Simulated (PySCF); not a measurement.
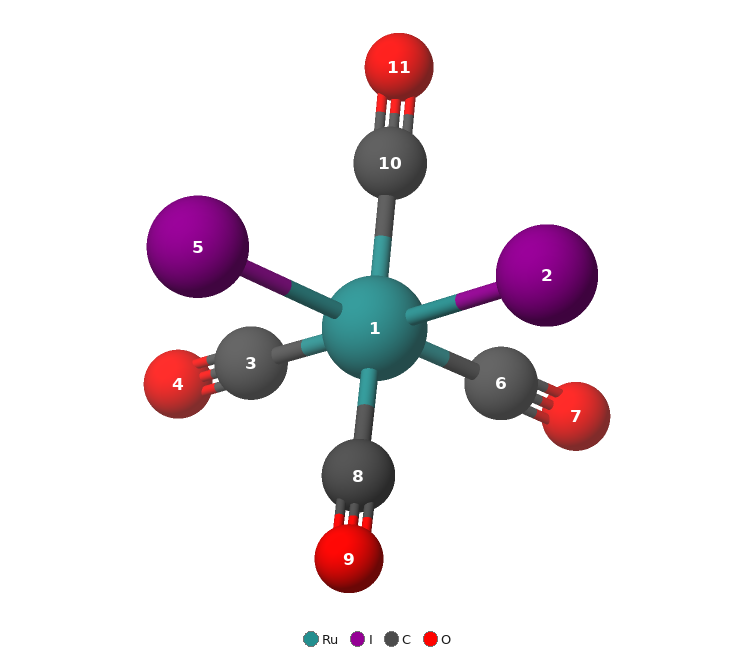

Numbered structure. Charge 0, singlet. The geometry was computed by an optimisation with PBE0-D3(BJ)/def2-SVP. No frequency run is at hand to confirm it as a minimum.

Give these bond angles: I2–Ru1–I5, C3–Ru1–C6, I2–Ru1–C3, I2–Ru1–C8, C3–Ru1–C8, C8–Ru1–C10, Ru1–C3–O4, Ru1–C8–O9.

```tsv
angle	degrees
I2–Ru1–I5	93.0
C3–Ru1–C6	96.9
I2–Ru1–C3	178.1
I2–Ru1–C8	84.9
C3–Ru1–C8	94.9
C8–Ru1–C10	165.4
Ru1–C3–O4	179.3
Ru1–C8–O9	178.0
```

Run time: the PBE0-D3(BJ)/def2-SVP geometry optimisation behind this took 6.5 min (wall time) on one thread of Arm Neoverse V1. Shared host.
